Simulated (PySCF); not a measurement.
**Excited-state calculation, with input and output: C7H8**

C7H8, computed with TDA B3LYP/def2-SVPD, vertical, IEF-PCM methanol (non-equilibrium linear response), core orbitals frozen in the response (PySCF 2.14.0).

The geometry comes from this level: GFN2-xTB. It belongs to a series of runs on one base structure; here: solvent methanol; B3LYP/def2-SVPD; 12 states, TDA; damp 0.1; guess sap.

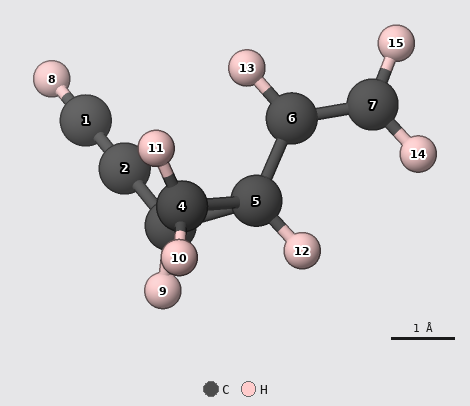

**Figure 1.** The structure as given in the input (ball-and-stick view, seen at a tilt; atoms are numbered from 1 in the order of the input).

### Input
```
{"job": {"kind": "uv", "xc": "B3LYP", "basis": "def2-SVPD", "solvent": "methanol", "nstates": 12, "ntriplets": 2, "tda": true, "scf": {"damp": 0.1, "guess": "sap"}}, "charge": 0, "multiplicity": 1}
C      2.451155     1.271079     0.740864
C      1.764476     0.298946     0.602595
C      0.949869    -0.859534     0.427035
C      0.512729    -1.250887    -0.955414
C     -0.505971    -0.710399     0.010499
C     -1.071992     0.627690    -0.201862
C     -2.321070     0.954568     0.085075
H      3.053368     2.119431     0.871944
H      1.172669    -1.655492     1.129505
H      0.481149    -2.300152    -1.207053
H      0.813060    -0.610988    -1.771791
H     -1.197231    -1.423092     0.445466
H     -0.391142     1.360869    -0.613770
H     -3.013127     0.239865     0.500462
H     -2.702356     1.946085    -0.085466
```

The first line tells a small driver script what to run in PySCF; the rest is the geometry in Å.

Machine: 1 CPU thread, shared host.

Run as:
```bash
OMP_NUM_THREADS=1 python <driver script> task.json out
```

### Log
```
damping 0.10 in the first 6 cycles
final grid: 121432 points
cycle   1  E = -253.1752385213  dE =  1.500e+01  |g| = 5.803e+00  |ddm| = 4.265e+02
cycle   2  E = -221.9762809223  dE =  3.120e+01  |g| = 1.133e+01  |ddm| = 4.284e+02
cycle   3  E = -202.6544147688  dE =  1.932e+01  |g| = 1.085e+01  |ddm| = 2.010e+02
cycle   4  E = -202.4481615301  dE =  2.063e-01  |g| = 1.266e+01  |ddm| = 2.558e+02
cycle   5  E = -201.2161720239  dE =  1.232e+00  |g| = 1.095e+01  |ddm| = 2.910e+02
cycle   6  E = -192.3110238233  dE =  8.905e+00  |g| = 1.335e+01  |ddm| = 3.167e+02
cycle   7  E = -188.4927764817  dE =  3.818e+00  |g| = 1.236e+01  |ddm| = 4.325e+02
cycle   8  E = -255.8726976376  dE = -6.738e+01  |g| = 4.363e+00  |ddm| = 4.759e+02
cycle   9  E = -243.2890620974  dE =  1.258e+01  |g| = 7.400e+00  |ddm| = 3.329e+02
cycle  10  E = -265.1546808392  dE = -2.187e+01  |g| = 4.077e+00  |ddm| = 6.132e+01
cycle  11  E = -268.9821543760  dE = -3.827e+00  |g| = 2.321e+00  |ddm| = 5.876e+00
cycle  12  E = -270.9166566367  dE = -1.935e+00  |g| = 1.144e+00  |ddm| = 5.126e+00
cycle  13  E = -271.1423069103  dE = -2.257e-01  |g| = 6.337e-01  |ddm| = 2.672e+00
cycle  14  E = -271.2232011751  dE = -8.089e-02  |g| = 3.726e-01  |ddm| = 1.471e+00
cycle  15  E = -271.2495178963  dE = -2.632e-02  |g| = 1.875e-01  |ddm| = 7.727e-01
cycle  16  E = -271.2571366163  dE = -7.619e-03  |g| = 8.290e-02  |ddm| = 3.620e-01
cycle  17  E = -271.2589306695  dE = -1.794e-03  |g| = 3.197e-02  |ddm| = 2.959e-01
cycle  18  E = -271.2591911611  dE = -2.605e-04  |g| = 8.207e-03  |ddm| = 8.041e-02
cycle  19  E = -271.2592082388  dE = -1.708e-05  |g| = 1.418e-03  |ddm| = 1.930e-02
cycle  20  E = -271.2592087425  dE = -5.037e-07  |g| = 5.486e-04  |ddm| = 5.244e-03
cycle  21  E = -271.2592088137  dE = -7.114e-08  |g| = 1.327e-04  |ddm| = 1.260e-03
cycle  22  E = -271.2592088177  dE = -4.062e-09  |g| = 3.950e-05  |ddm| = 3.498e-04
cycle  23  E = -271.2592088181  dE = -3.982e-10  |g| = 7.915e-06  |ddm| = 1.176e-04
converged SCF energy = -271.2592088181

Static polarisability (au): isotropic 110.647, principal 85.038 112.453 134.452

Singlet excitations
state   eV       nm        f      main configurations
  1   6.1854    200.4   0.06389   H-1->L 0.26, H->L 0.24, H->L+1 0.22
  2   6.2918    197.1   0.08648   H->L+1 0.39, H->L 0.24, H-1->L 0.14
  3   6.4861    191.2   0.11707   H-1->L 0.25, H->L 0.20, H-2->L 0.17
  4   6.6218    187.2   0.00312   H->L+2 0.45, H-1->L+1 0.28, H-1->L 0.10
  5   6.7458    183.8   0.01580   H->L+3 0.57, H->L+1 0.14
  6   6.8231    181.7   0.07676   H->L+3 0.33, H->L+2 0.19, H-2->L 0.11
  7   6.9399    178.7   0.11868   H-1->L+2 0.35, H-2->L+2 0.15, H-2->L+1 0.12
  8   7.0778    175.2   0.02943   H->L+4 0.64, H-1->L+3 0.24
  9   7.1489    173.4   0.14028   H-2->L+2 0.33, H-2->L 0.18, H-2->L+1 0.09
 10   7.2175    171.8   0.02722   H-1->L+3 0.61, H->L+4 0.19
 11   7.3542    168.6   0.02373   H->L+5 0.65, H-2->L+1 0.11
 12   7.5088    165.1   0.24820   H-2->L 0.29, H->L+6 0.17, H-2->L+2 0.14

Triplet excitations (Tamm-Dancoff, eV): 4.3711 5.3740
```

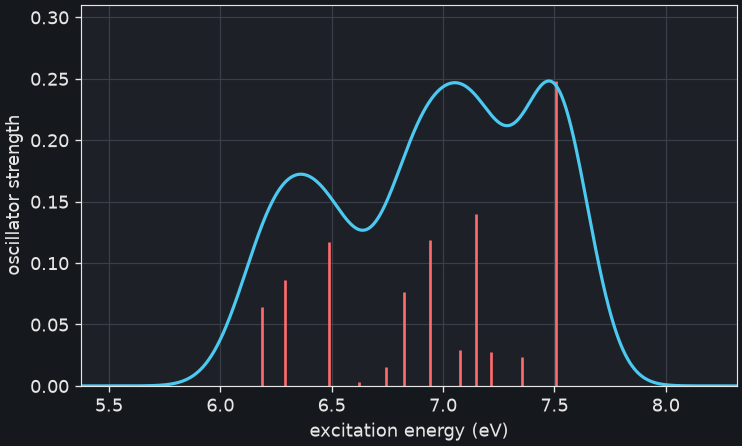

**Figure 2.** Computed excitations as sticks (degenerate states added up, dark ones marked on the axis), with a Gaussian envelope of 0.35 eV full width at half maximum, scaled to the tallest. Of the 12 states the lowest lies at 6.19 eV (f = 0.064); the strongest line is at 7.51 eV, or 165 nm (f = 0.248).

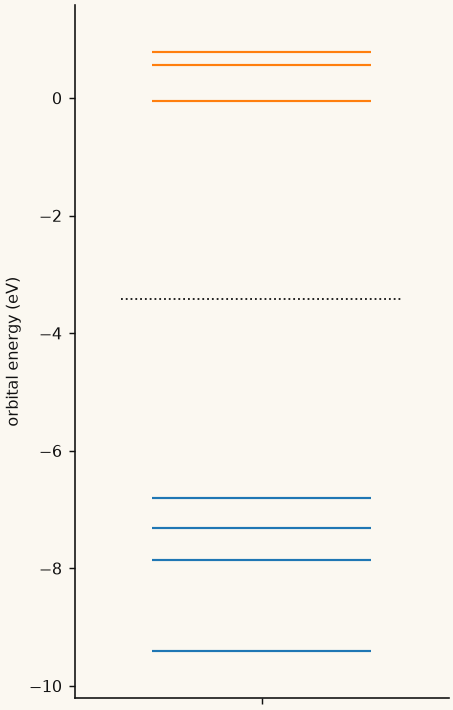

**Figure 3.** Orbital energies near the frontier; the dotted line parts filled from empty levels, and levels within 0.02 eV of each other stand side by side. Highest filled −6.80 eV, lowest empty −0.05 eV, 6.75 eV apart.

### Key numbers

- outcome: converged
- total energy: −271.259209 hartree
- HOMO: −6.80 eV
- LUMO: −0.05 eV
- dipole moment: 1.32 D
- mean polarisability: 110.65 a.u.
- lowest singlet excitation: 6.19 eV
- wall time: 30 s
- peak memory: 0.9 GiB

### Notes

Settings chosen away from the usual ones: solvent methanol; B3LYP/def2-SVPD; 12 states, TDA; damp 0.1; guess sap.

Hardware used: one thread of AMD EPYC 9R14. The machine was shared with other jobs.
